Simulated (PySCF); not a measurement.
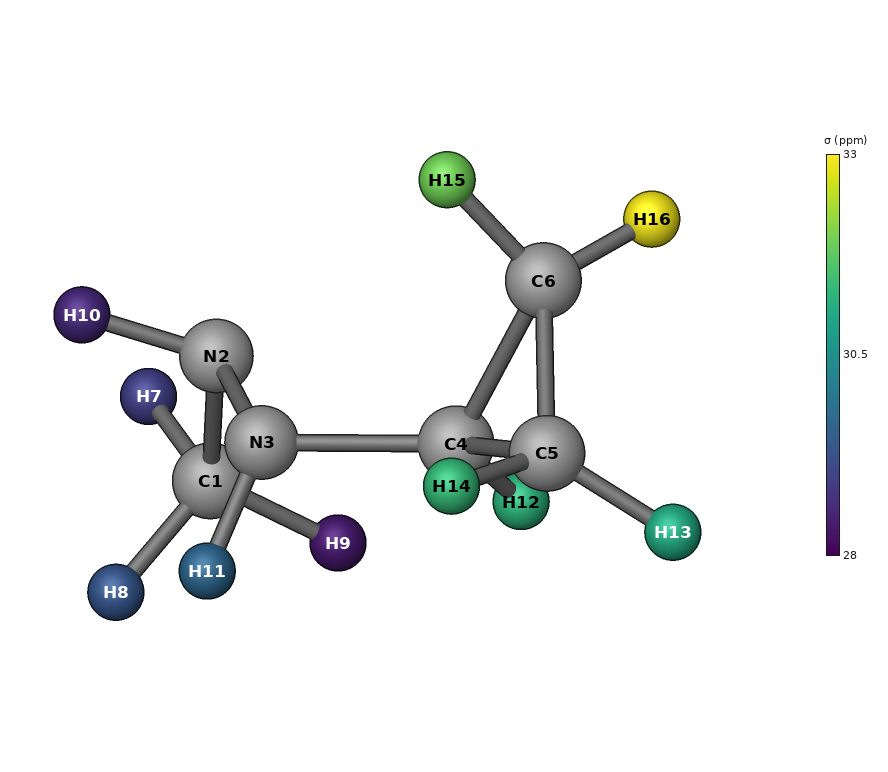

Atoms are coloured by their isotropic NMR shieldings (H only, the others grey). Geometry: a frame of a GFN2-xTB molecular-dynamics simulation, not a minimum. Properties computed with GIAO PBE0/pcSseg-1 NMR shielding, non-relativistic, gas phase (PySCF 2.14.0).

Give the isotropic NMR shieldings of the H atoms atom by atom.

```tsv
atom	σ (ppm)
H7	28.96
H8	29.36
H9	28.37
H10	28.60
H11	29.65
H12	31.25
H13	31.07
H14	31.35
H15	31.91
H16	32.89
```

The PBE0/pcSseg-1 NMR shielding run behind this (16 atoms in its input) took 43 s of wall time on one thread (processor not recorded).
